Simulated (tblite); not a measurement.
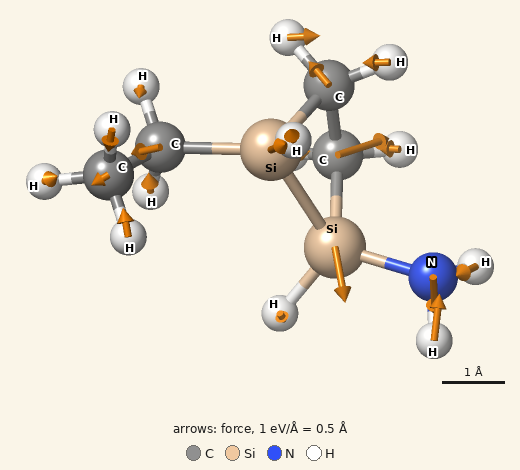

Starting geometry of C₄H₁₃NSi₂ with the computed forces as orange arrows. Style: ball-and-stick. Shown at a tilt.

Theory: GFN2-xTB geometry optimisation, gas phase (tblite). 

Question: Is this structure relaxed? If not, where do the atoms go?

Answer: It isn't relaxed: the largest force vector, on a C atom, is 2.57 eV/Å. The final displacements have little in common with the starting forces (cosine between the two patterns 0.16). Over 189 geometry steps the energy falls by 0.976 eV. An H atom moves most after the best rigid fit: 1.33 Å. By element the largest moves are H 1.33 Å, C 0.56 Å, N 0.41 Å, Si 0.24 Å. Some distances before and after: Si–Si 2.220 → 2.322 Å, C–Si 1.863 → 1.927 Å, C–Si 1.846 → 1.908 Å, H–N 1.054 → 1.007 Å. Among the angles between lasting bonds that change: Si–N–H 108.2° → 118.6°, C–Si–Si 111.7° → 121.9°, Si–Si–H 112.9° → 122.5°. Among other motions, torsion angles change about C–C by about 40°, C–Si by about 40°, C–Si by about 35°. The run took 4.6 s on 1 thread of Intel(R) Xeon(R) Processor @ 2.50GHz, with other jobs on the host.
